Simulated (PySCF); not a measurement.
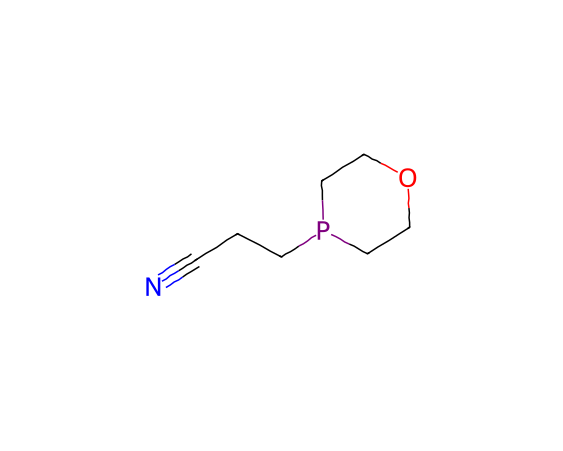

The computed structure is the end point of a GFN2-xTB optimisation. No frequency run is at hand to confirm it as a minimum. Properties computed with PBE0/pcSseg-1, gas phase (PySCF 2.14.0).

**Estimate the HOMO energy (Kohn–Sham orbital).**

−7.00 eV.

**Give the LUMO energy (Kohn–Sham orbital) at this level.**

0.26 eV.

**Give the dipole moment at this level.**

3.89 D.

The geometry is semi-empirical. Around P such bond lengths and angles can be off by a tenth of an ångström or more and by several degrees, and values that hang on the shape move with them.

Time and hardware: the PBE0/pcSseg-1 NMR shielding run behind this (22 atoms in its input) took 54 s (wall time) on one thread of Arm Neoverse V1, with a peak memory of 1.1 GiB. The host was shared with other jobs.
